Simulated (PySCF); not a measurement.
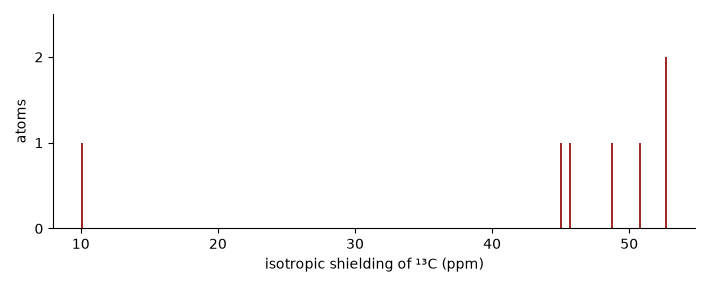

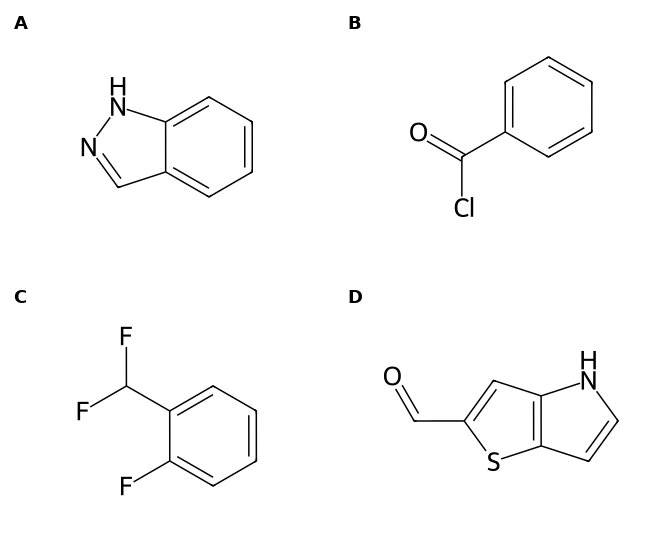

The sticks are computed shieldings of one of the molecules, for one fixed geometry (GFN2-xTB) with near-equal lines merged to their mean. Low shielding means a high chemical shift. Method: GIAO PBE0/pcSseg-1 NMR shielding, non-relativistic, gas phase (PySCF 2.14.0).

Which molecule gives this pattern?

B, `O=C(Cl)c1ccccc1`. Its 7 C atoms give lines at 10.1, 45.0, 45.7, 48.7, 50.8, 52.7 (2 atoms) ppm.

Time and hardware: 4 timed runs behind this (PBE0/pcSseg-1 NMR shielding; inputs of 14 to 15 atoms) needed 28 to 48 s of wall time each, on one thread (processor not recorded).
